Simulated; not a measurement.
# V2CO2 MXene monolayer in a perpendicular field

Wanted: the out-of-plane response of the V2CO2 MXene monolayer. A positive field points along +c.

Program: an electronic-structure code. Level of theory: plane-wave DFT, PBE-D3(BJ), built-in PAW (set soft_1); PAW set soft_1. Results are calculated unless marked as measured.

## (1) Starting point

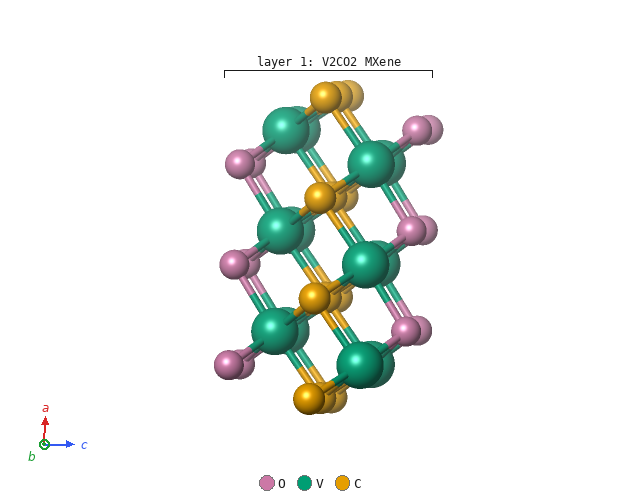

The starting structure, seen from the side, with the c axis across the page (oxygen pink, vanadium teal, carbon orange). 3×2×1 cells are drawn. Some periodic images of atoms are drawn too.

The cell holds 5 atoms: 2 O, 2 V and 1 C. Cell: a = 3.012 Å, b = 3.012 Å, c = 39.998 Å, α = 90.0°, β = 90.0°, γ = 120.0°. Vacuum lies along c.

Structure file:

```cif
data_structure
_symmetry_space_group_name_H-M 'P 1'
_symmetry_Int_Tables_number 1
_cell_length_a 3.0122
_cell_length_b 3.0122
_cell_length_c 39.9984
_cell_angle_alpha 90.000
_cell_angle_beta 90.000
_cell_angle_gamma 120.000
_cell_volume 314.29
loop_
_atom_site_label
_atom_site_type_symbol
_atom_site_fract_x
_atom_site_fract_y
_atom_site_fract_z
_atom_site_occupancy
O1 O 0.33333 0.66667 0.44377 1
V2 V 0.66667 0.33333 0.47029 1
C3 C 0.00000 0.00000 0.50000 1
V4 V 0.33333 0.66667 0.52971 1
O5 O 0.66667 0.33333 0.55623 1
```

## (2) Relaxation

The starting cell is a guess, so the in-plane lattice and the atoms are relaxed first, with the slab cut off from its images along the normal.

Contents of input.yaml:

```yaml
crystal:
  lattice:
    - [3.012152, 0.0, 0.0]
    - [-1.506076, 2.6086001521, 0.0]
    - [0.0, 0.0, 39.9983650771]
  atoms:
    - { symbol: O, position: [0.3333333333, 0.6666666667, 0.4437681382] }
    - { symbol: V, position: [0.6666666667, 0.3333333333, 0.4702859123], spin: 2.0 }
    - { symbol: C, position: [0.0, 0.0, 0.5] }
    - { symbol: V, position: [0.3333333333, 0.6666666667, 0.5297140877], spin: 2.0 }
    - { symbol: O, position: [0.6666666667, 0.3333333333, 0.5562318618] }
  periodic: [true, true, false]
magnetization:
  spin_polarized: true
kpoints:
  mp_grid: { grid: [12, 12, 1] }
hamiltonian:
  xc: pbe
  dispersion: d3bj
  pseudopotentials: { kind: paw, paw: { folder: soft_1 } }
scf:
  occupations: { method: fermi_dirac, width: 0.05 }
  convergence: { dr2_threshold: 1.0e-09 }
relax:
  f_tol: 0.004
  max_steps: 90
  cell: {}
output:
  write_potential: true
  write_density: true
  volumetric_format: npy
```

Started as:

```sh
> dft run input.yaml --threads 2 --pin off --max-ram 3072MiB --backend cpu --events-out ev --progress --plain --runs-dir out
```

Numbers of over 12 decimals in the logs are rounded to 6 here.

The program printed:

```text
Warning: relax.cell: scf.convergence.dr2_threshold = 1e-9 eV is looser than the 2.37865765782e-10 eV advised for a relaxation that steers and ends on the stress (1e-10 eV for each atom of the cell: 5, times the square of relax.cell.stress_2d_tol = 0.05 N/m over 14.5 Å (the atoms' height at the walk's start and 5 Å past either face), 3.449e-2 GPa, over a crystal's default 0.05). What an SCF threshold leaves in a stress goes as its square root, and in the free energy as the threshold itself, and one threshold admits the most on a small cell: [figures from the program's tests cut] Set scf.convergence.dr2_threshold to 2.37865765782e-10 eV or tighter. [rest of the remark cut]
Engine: dft, x86_64-unknown-linux-gnu
Pseudopotentials: kind: paw
Pseudopotential: O, paw, valence charge 6, recommended cutoff 420 eV (normal), soft_1/O.paw
Pseudopotential: V, paw, valence charge 13, recommended cutoff 420 eV (normal), soft_1/V.paw
Pseudopotential: C, paw, valence charge 4, recommended cutoff 420 eV (normal), soft_1/C.paw
Functional definition: PBE
  parameter kappa = 0.804
  parameter beta = 0.066725
  exchange = pbe_x(kappa = kappa, mu = beta*pi^2/3)
  correlation = pbe_c(beta = beta)
Crystal: 5 atoms, lattice volume = 314.287 Å³
Basis set: ecut = 420 eV, 5953 PW (Γ), exchange–correlation on 48×48×540 points (8 copies of the dense FFT grid, shifted against one another)
Bands: 28, of which v1, the nominal top of the filled ones, is band 21 counted from 1 (20 counted from 0)
Symmetry: 12 space group operations
Space group: P-3m1 (ITA 164), of the structure as read, at distance tolerance 6.8e-5 Å
Magnetic group: BNS 164.85 (UNI 1315), of the structure as read, at distance tolerance 6.8e-5 Å
k-points: 19 of 144
Non-local potential: O, projectors of the file, l = 0: 2, l = 1: 2, l = 2: 1
Non-local potential: V, projectors of the file, l = 0: 3, l = 1: 2, l = 2: 3, l = 3: 1
Non-local potential: C, projectors of the file, l = 0: 2, l = 1: 2, l = 2: 1
PAW form: soft (Blöchl's): semilocal exchange-correlation on the pseudo side does not see the compensation charge
PAW one-centre angular grid: O, 110 points (default); XC on 64 Gauss nodes
PAW one-centre angular grid: V, 590 points (default); XC on 64 Gauss nodes
PAW one-centre angular grid: C, 110 points (default); XC on 64 Gauss nodes
Initial density: superposition of atomic densities (neutral atoms: chi_scale 0, normalization atom)
Starting moments: Σ|m| = 4 μB on 2 of 5 sites
Initial wavefunctions: pseudopotential atomic-orbital guess
Functional: x = pbe(κ = 0.804, μ = 0.219515), c = pbe(β = 0.066725)
SCF iter   1: F=—  HF=-7219.136364 eV  |F-HF|=—  |Δ(HF+E_count)|=         —  Δρ=5.68e-2 (↑5.68e-2 ↓3.60e-2)  dr2=2.66e1  dr2_m=1.40e0  M=1.865 μB ∫|m|=2.254 μB  β_m=0.30  ethr=3.10e-3  ⟨swp⟩=14.8  Hψ=7787  notcnv=0
Mixer restart at iter 1: flushing history
preconditioner: auto → LDOS  [metal: Δε(μ)=0.010 eV  Ē_g=9.826 eV  σ=0.050 eV  W_gap=0.05  n_scr=24 (ndim 8)  ℏωp=10.7 eV  f_vac=0.803  D(μ)=2.62/eV (n_scr^D=14)]
spin=Collinear: LDOS preconditioning applied to the charge; magnetization (m = ρ↑ − ρ↓) channel mixes plain (no charge-response kernel on spin).
SCF iter   2: F=—  HF=-7214.513053 eV  |F-HF|=—  |Δ(HF+E_count)|=    4.62e0  Δρ=2.96e-2 (↑2.96e-2 ↓1.79e-2)  dr2=6.40e0  dr2_m=5.57e-1  M=1.836 μB ∫|m|=2.328 μB  β_m=0.45  ethr=3.10e-3  ⟨swp⟩=4.8  Hψ=3251  notcnv=0  defer=25
SCF iter   3: F=—  HF=-7213.175659 eV  |F-HF|=—  |Δ(HF+E_count)|=    1.34e0  Δρ=7.86e-3 (↑6.71e-3 ↓7.86e-3)  dr2=8.82e-2  dr2_m=9.89e-2  M=1.618 μB ∫|m|=2.183 μB  β_m=0.71  ethr=3.10e-3  ⟨swp⟩=4.4  Hψ=3080  notcnv=0  defer=25
SCF iter   4: F=—  HF=-7213.957850 eV  |F-HF|=—  |Δ(HF+E_count)|=         —  Δρ=2.07e-2 (↑2.07e-2 ↓1.57e-2)  dr2=1.00e-1  dr2_m=9.46e-1  M=0.135 μB ∫|m|=0.481 μB  β_m=1.00  ethr=2.10e-4  ⟨swp⟩=3.8  Hψ=3011  notcnv=0  defer=20  κ⁻¹=1.5e-3(r=2)
SCF iter   5: F=—  HF=-7213.655983 eV  |F-HF|=—  |Δ(HF+E_count)|=   3.02e-1  Δρ=4.02e-3 (↑4.02e-3 ↓1.95e-3)  dr2=6.77e-2  dr2_m=1.38e-2  M=0.057 μB ∫|m|=0.195 μB  β_m=0.71  ethr=1.19e-4  ⟨swp⟩=3.7  Hψ=2773  notcnv=0  defer=16
SCF iter   6: F=—  HF=-7213.669449 eV  |F-HF|=—  |Δ(HF+E_count)|=   1.35e-2  Δρ=1.58e-3 (↑1.58e-3 ↓1.19e-3)  dr2=4.02e-3  dr2_m=5.23e-3  M=0.032 μB ∫|m|=0.116 μB  β_m=0.85  ethr=1.19e-4  ⟨swp⟩=4.1  Hψ=2665  notcnv=0  defer=1
SCF iter   7: F=—  HF=-7213.672060 eV  |F-HF|=—  |Δ(HF+E_count)|=   2.61e-3  Δρ=6.20e-4 (↑6.20e-4 ↓5.87e-4)  dr2=1.85e-3  dr2_m=8.19e-4  M=0.013 μB ∫|m|=0.046 μB  β_m=0.93  ethr=9.58e-6  ⟨swp⟩=3.5  Hψ=2491  notcnv=0
SCF iter   8: F=—  HF=-7213.672020 eV  |F-HF|=—  |Δ(HF+E_count)|=   4.02e-5  Δρ=3.39e-4 (↑3.23e-4 ↓3.39e-4)  dr2=1.87e-3  dr2_m=1.75e-5  M=0.002 μB ∫|m|=0.008 μB  β_m=0.79  ethr=4.40e-6  ⟨swp⟩=3.4  Hψ=2450  notcnv=0
SCF iter   9: F=—  HF=-7213.672088 eV  |F-HF|=—  |Δ(HF+E_count)|=   6.82e-5  Δρ=5.53e-5 (↑5.53e-5 ↓3.56e-5)  dr2=1.18e-5  dr2_m=2.96e-6  M=0.000 μB ∫|m|=0.003 μB  β_m=0.76  ethr=4.40e-6  ⟨swp⟩=2.6  Hψ=1643  notcnv=0
SCF iter  10: F=—  HF=-7213.672071 eV  |F-HF|=—  |Δ(HF+E_count)|=   1.72e-5  Δρ=3.46e-5 (↑2.16e-5 ↓3.46e-5)  dr2=3.77e-6  dr2_m=1.43e-6  M=0.001 μB ∫|m|=0.002 μB  β_m=0.81  ethr=2.80e-8  ⟨swp⟩=3.8  Hψ=2721  notcnv=0
SCF iter  11: F=—  HF=-7213.672071 eV  |F-HF|=—  |Δ(HF+E_count)|=   7.59e-8  Δρ=1.01e-5 (↑1.01e-5 ↓9.42e-6)  dr2=1.56e-6  dr2_m=1.13e-7  M=-0.000 μB ∫|m|=0.000 μB  β_m=0.72  ethr=8.98e-9  ⟨swp⟩=3.5  Hψ=2362  notcnv=0
SCF iter  12: F=—  HF=-7213.672071 eV  |F-HF|=—  |Δ(HF+E_count)|=   1.11e-7  Δρ=3.21e-6 (↑3.21e-6 ↓2.90e-6)  dr2=1.10e-7  dr2_m=9.60e-9  M=0.000 μB ∫|m|=0.000 μB  β_m=0.74  ethr=3.71e-9  ⟨swp⟩=2.5  Hψ=1527  notcnv=0
SCF iter  13: F=—  HF=-7213.672071 eV  |F-HF|=—  |Δ(HF+E_count)|=   4.67e-8  Δρ=7.73e-7 (↑7.73e-7 ↓6.11e-7)  dr2=3.57e-9  dr2_m=8.12e-10  M=0.000 μB ∫|m|=0.000 μB  β_m=0.77  ethr=2.61e-10  ⟨swp⟩=3.4  Hψ=2216  notcnv=0
SCF iter  14: F=—  HF=-7213.672071 eV  |F-HF|=—  |Δ(HF+E_count)|=   1.73e-8  Δρ=1.44e-7 (↑1.02e-7 ↓1.44e-7)  dr2=3.17e-11  dr2_m=3.26e-11  M=0.000 μB ∫|m|=0.000 μB  β_m=0.79  ethr=8.49e-12  ⟨swp⟩=3.4  Hψ=2347  notcnv=0
SCF iter  15: F=-7213.672071 eV  HF=-7213.672071 eV  |F-HF|=1.16e-10  |Δ(HF+E_count)|=  2.09e-10  Δρ=5.56e-8 (↑5.56e-8 ↓2.76e-8)  dr2=8.60e-12  dr2_m=3.06e-12  M=-0.000 μB ∫|m|=0.000 μB  ethr=1.00e-12  ⟨swp⟩=8.1  Hψ=7361  notcnv=0
[...]
relax step   7: F+E_penalty+E_count = -7214.17171281 eV  Δ(F+E_penalty+E_count) = -2.538e-4 eV  max|allowed force component| = 8.515e-3 eV/Å  Δτ_max = 0.0012 Å  P = -0.025 N/m  Ω = 286.668 Å³  energy of the carried Pulay correction = +1.935e-4 eV  fix = [c, alpha, beta]  reactions: c -0.000 N/m  (8 SCF iters, accepted)
[...]
relax step   8: F+E_penalty+E_count = -7214.17173790 eV  Δ(F+E_penalty+E_count) = -2.509e-5 eV  max|allowed force component| = 4.695e-5 eV/Å  Δτ_max = 0.0004 Å  P = -0.000 N/m  Ω = 286.633 Å³  energy of the carried Pulay correction = +2.153e-4 eV  fix = [c, alpha, beta]  reactions: c -0.000 N/m  (7 SCF iters, accepted)
iter 1 solved again at ethr=5.99e-8 eV; its pass at ethr=3.10e-3 eV (dr2=2.52e-5 eV) is discarded
SCF iter   1: F=—  HF=-7214.171468 eV  |F-HF|=—  |Δ(HF+E_count)|=         —  Δρ=2.09e-6 (↑2.09e-6 ↓2.05e-6)  dr2=2.16e-8  dr2_m=8.26e-12  M=0.000 μB ∫|m|=0.000 μB  β_m=0.65  ethr=5.99e-8  ⟨swp⟩=6.9  Hψ=13360  notcnv=0
preconditioner: auto → Resta (q_TF=auto, 1.981 Å⁻¹)  ε∞=2.7  [insulator: Δε(μ)=0.128 eV  Ē_g=8.577 eV  σ=0.050 eV  W_gap=0.50  n_scr=24 (ndim 8)  ℏωp=11.2 eV  f_vac=0.817  D(μ)=1.77/eV (n_scr^D=12)  ε∞_Penn≈2.7  vacuum switching on, ρ_ref=5.3e-3 e/Å³]
spin=Collinear: Resta preconditioning applied to the charge; magnetization (m = ρ↑ − ρ↓) channel mixes plain (no charge-response kernel on spin).
SCF iter   2: F=—  HF=-7214.171502 eV  |F-HF|=—  |Δ(HF+E_count)|=   3.38e-5  Δρ=1.13e-6 (↑1.09e-6 ↓1.13e-6)  dr2=7.73e-9  dr2_m=3.10e-12  M=0.000 μB ∫|m|=0.000 μB  β_m=0.44  ethr=5.14e-11  ⟨swp⟩=4.9  Hψ=3492  notcnv=0
SCF iter   3: F=—  HF=-7214.171502 eV  |F-HF|=—  |Δ(HF+E_count)|=   7.30e-9  Δρ=5.98e-7 (↑5.87e-7 ↓5.98e-7)  dr2=8.42e-10  dr2_m=2.01e-12  M=0.000 μB ∫|m|=0.000 μB  β_m=0.58  ethr=1.84e-11  ⟨swp⟩=3.2  Hψ=2013  notcnv=0
SCF iter   4: F=—  HF=-7214.171502 eV  |F-HF|=—  |Δ(HF+E_count)|=   5.56e-9  Δρ=2.96e-7 (↑2.82e-7 ↓2.96e-7)  dr2=1.60e-9  dr2_m=7.30e-13  M=0.000 μB ∫|m|=0.000 μB  β_m=0.50  ethr=2.01e-12  ⟨swp⟩=3.2  Hψ=2351  notcnv=0
SCF iter   5: F=—  HF=-7214.171502 eV  |F-HF|=—  |Δ(HF+E_count)|=  6.48e-10  Δρ=1.34e-7 (↑1.19e-7 ↓1.34e-7)  dr2=1.56e-10  dr2_m=4.63e-13  M=0.000 μB ∫|m|=0.000 μB  β_m=0.61  ethr=2.01e-12  ⟨swp⟩=2.5  Hψ=1665  notcnv=0
SCF iter   6: F=—  HF=-7214.171502 eV  |F-HF|=—  |Δ(HF+E_count)|=  9.14e-10  Δρ=7.71e-8 (↑6.73e-8 ↓7.71e-8)  dr2=9.40e-11  dr2_m=1.18e-13  M=0.000 μB ∫|m|=0.000 μB  β_m=0.81  ethr=1.00e-12  ⟨swp⟩=3.6  Hψ=2253  notcnv=0
SCF iter   7: F=-7214.171502 eV  HF=-7214.171502 eV  |F-HF|=5.82e-11  |Δ(HF+E_count)|=  3.75e-10  Δρ=2.41e-8 (↑2.41e-8 ↓2.40e-8)  dr2=6.59e-12  dr2_m=2.37e-16  M=0.000 μB ∫|m|=0.000 μB  ethr=1.00e-12  ⟨swp⟩=11.0  Hψ=8151  notcnv=0
the starting moments were not kept: the SCF closed with an absolute magnetisation of 3.6e-8 μB, where they sum to 4 μB in size (2 sites). That is at most 0.1 of that sum. Measured as dr2_m measures the in/out step, that magnetisation stands 2.8e-16 eV from none, at or under the dr2_threshold of 1.0e-9 eV: it is no larger than a step whose dr2_m would equal this threshold.
SCF 9 converged in 7 iterations: F = -7214.171502 eV  dr2 = 6.59e-12
relax step   9: F+E_penalty+E_count = -7214.17150162 eV  Δ(F+E_penalty+E_count) = +2.363e-4 eV  max|allowed force component| = 6.755e-5 eV/Å  Δτ_max = 0.0000 Å  P = -0.004 N/m  Ω = 286.633 Å³  fix = [c, alpha, beta]  reactions: c -0.000 N/m  stress off target by 4.21e-3 N/m on what of the cell is left free  SCF on the basis re-selected at this cell (its energy is not comparable with the rows above)  (7 SCF iters)
basis re-selected at this cell: Δ(F+E_penalty+E_count) = +2.363e-4 eV, ΔP = -0.004 N/m vs the last step (what re-selecting the basis moved, of the pressure what is left beyond the Pulay correction that the steps carried, after the strain that the cell walked since its last selection, with what the two solves' SCF thresholds leave and, on support functions, any second-order correction that the steps lacked; it is no m [...]
WARN: The output density's exchange-correlation potential varies sharply where the density is thin. Do not read a vacuum level from v_tot or v_xc, or from such a field of the output density. On a cell that repeats whose density bears no net charge and no dipole along the vacuum's axis use v_es (v_loc + v_h of the components); under efield.dipole_correction with no amplitude use v_es + v_field, which holds any externa [...]
SCF converged after 7 iterations
Magnetization: 0.0000 μB (21.0000 up, 21.0000 down)
Absolute magnetization: 0.0000 μB (∫|ρ↑−ρ↓|, with the PAW one-centre terms)
Spin contamination: 0.0000 ħ² per cell (⟨S²⟩ above its minimum at these occupations)
Per-site moments (μB) at R_I (Å): [(-1.93567860253641e-9, 0.804747), (8.624797325896556e-9, 0.804747), (-7.37456039469138e-9, 0.841548), (8.624797268662876e-9, 0.804747), (-1.9356786226371003e-9, 0.804747)]
Free energy (F): -7214.171502 eV
Harris-Foulkes:  -7214.171502 eV  (|F-HF|=5.82e-11)
Internal energy: -7214.157255 eV  (E = F + TS)
E sigma→0 (E₀):  -7214.164379 eV
Entropy (-TS):   -0.014246 eV (-2.849 meV/atom)
Fermi energy:    -6.597312 eV
--- Per-component energies (eV) ---
  E_band       = -1189.067342
  E_kinetic    = 1015.401227
  E_local      = -185333.492357  (includes V_loc(G=0)·N_el)
  E_nonlocal   = 284.512286
  E_hartree    = 91945.771838
  E_xc         = -422.243605
  E_vxc        = -534.411731  (∫ρ·V_xc dr)
  E_paw        = -2672.059755  (= ΣΔE_a)
  E_vpaw       = -512.624299  (= ΣTr[D̂ρ^β])
  E_aug_tail   = 0.003670  (compensation charges beyond the density's cutoff)
  E_ewald      = 87969.148277
  E_disp       = -1.198835  (pairwise vdW)
  E_smearing   = -0.014246  (= −TS)
  E_closure    = 0.000000  (closes the sum)
  Σ components = -7214.171502   (vs F -7214.171502, Δ=0.00e0)
--- Forces (eV/Å), atoms counted from 1 ---
  atom   1  O      0.00000000     0.00000000    -0.00006755
  atom   2  V     -0.00000000    -0.00000000     0.00000295
  atom   3  C     -0.00000000     0.00000000     0.00000000
  atom   4  V      0.00000000     0.00000000    -0.00000295
  atom   5  O      0.00000000    -0.00000000     0.00006755
  max |Σ_I F_I| component: 7.86e-17 eV/Å
--- 2D stress c σ (N/m, compression-positive) ---
       -0.004206       0.000000       0.000000
        0.000000      -0.004206       0.000000
        0.000000       0.000000      -0.000000
  P = ½ c Tr σ = -0.0042 N/m
--- Band table (eV; the first three rows and the last of 38) ---
  k-point 0 ↑: bands = [... 17 lower, -8.1735, -7.4593, -7.4593, -7.3270, -7.3270, -6.2814, -6.2429, -6.2429, ... 3 higher]
  k-point 1 ↑: bands = [... 17 lower, -8.4001, -8.1437, -8.0423, -7.0186, -6.7308, -6.2372, -6.1419, -5.9844, ... 3 higher]
  k-point 2 ↑: bands = [... 17 lower, -9.6517, -8.7629, -8.1522, -7.1415, -6.5025, -5.9961, -5.6691, -5.5784, ... 3 higher]
  k-point 18 ↓: bands = [... 17 lower, -10.7695, -10.1380, -10.1380, -6.3499, -6.0899, -6.0899, -5.0038, -5.0038, ... 3 higher]
  the weakly bound empty levels are not read free of the cell's end (no_gap_told)
--- Relaxed structure (7 steps of the walk, 7 accepted, 2 SCFs on fresh bases) ---
  F+E_penalty+E_count = -7214.17150162 eV   max|allowed force component| = 6.755e-5 eV/Å   (the final SCF, on the basis selected at the relaxed cell)
  cell:  # Å, volume = 286.6334 Å³
    - [2.876583, 0.0, 0]
    - [-1.438292, 2.491194, 0]
    - [0, 0, 39.9983650771]
  atoms:
    - { symbol: O, position: [0.333333, 0.666667, 0.444787] }
    - { symbol: V, position: [0.666667, 0.333333, 0.470378] }
    - { symbol: C, position: [0, 0, 0.500000] }
    - { symbol: V, position: [0.333333, 0.666667, 0.529622] }
    - { symbol: O, position: [0.666667, 0.333333, 0.555213] }
```

Elapsed: 71 s, on 2 threads of Intel Xeon Platinum 8559C (Emerald Rapids), shared host; peak memory 0.79 GiB; 2.3 min of CPU time.

Relaxation path:

```csv
step,energy less that of the first step (eV),largest force component (eV/Å),volume (Å³)
1,0.0000,1.4017,314.29
2,-0.4451,0.7400,293.39
3,-0.4988,0.3257,286.36
4,-0.5098,0.0289,286.57
5,-0.5098,0.0032,286.98
6*,-0.4994,0.0045,286.98
7,-0.4996,0.0085,286.67
8,-0.4997,0.0000,286.63
9*,-0.4994,0.0001,286.63
```

Relaxation steps marked * repeat the geometry before them on a plane-wave basis chosen anew for their cell, so energy and pressure can jump there.

The run keeps the 12 symmetry operations that it works with, so distortions that break them were not tested.

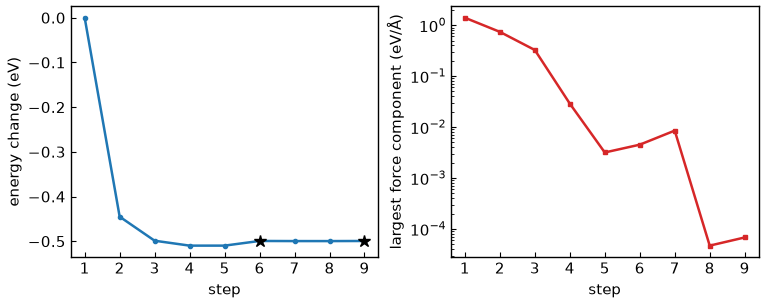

Energy and largest force along the relaxation. Stars mark steps on a basis chosen anew.

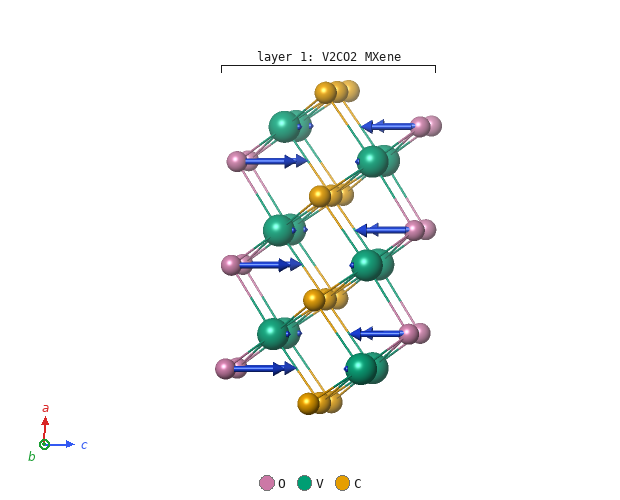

Displacements in the relaxation, exaggerated, measured against the changing cell; the longest in the cell stands for 0.04 Å. 3×2×1 cells are drawn. Some periodic images of atoms are drawn too.

```csv
cell as run,before,after,change
a (Å),3.012,2.877,-4.5 %
b (Å),3.012,2.877,-4.5 %
```

The atoms that moved most (Å, along periodic axes as changes of fractional coordinates times the final cell, across vacuum about the mean position):

```csv
atom,dx,dy,dz,length
O1,0.000,0.000,0.041,0.041
O5,0.000,0.000,-0.041,0.041
```

Final coordinates:

```cif
data_structure
_symmetry_space_group_name_H-M 'P 1'
_symmetry_Int_Tables_number 1
_cell_length_a 2.8766
_cell_length_b 2.8766
_cell_length_c 39.9984
_cell_angle_alpha 90.000
_cell_angle_beta 90.000
_cell_angle_gamma 120.000
_cell_volume 286.63
loop_
_atom_site_label
_atom_site_type_symbol
_atom_site_fract_x
_atom_site_fract_y
_atom_site_fract_z
_atom_site_occupancy
O1 O 0.33333 0.66667 0.44479 1
V2 V 0.66667 0.33333 0.47038 1
C3 C 0.00000 0.00000 0.50000 1
V4 V 0.33333 0.66667 0.52962 1
O5 O 0.66667 0.33333 0.55521 1
```

This step gave:

```
energy at zero smearing : -7214.1644 eV
```

The lattice constant a goes from 3.012 to 2.877 Å.

[end of part 1 of 2]

[Logs are printed without paths, hosts, clocks, repeated set-up lines and the standing remarks that a program may print on its own settings, such as how far it seeks lower states.]

[Hosts, paths, dates, database ids (printed as entryN), source tags and the programs' standing remarks are cut or masked in the printed files.]

[Maps of the electrostatic potential energy from the program leave out the sawtooth potential of an applied field or a dipole correction, so their vacuum need not be flat; planar profiles and work functions include it.]
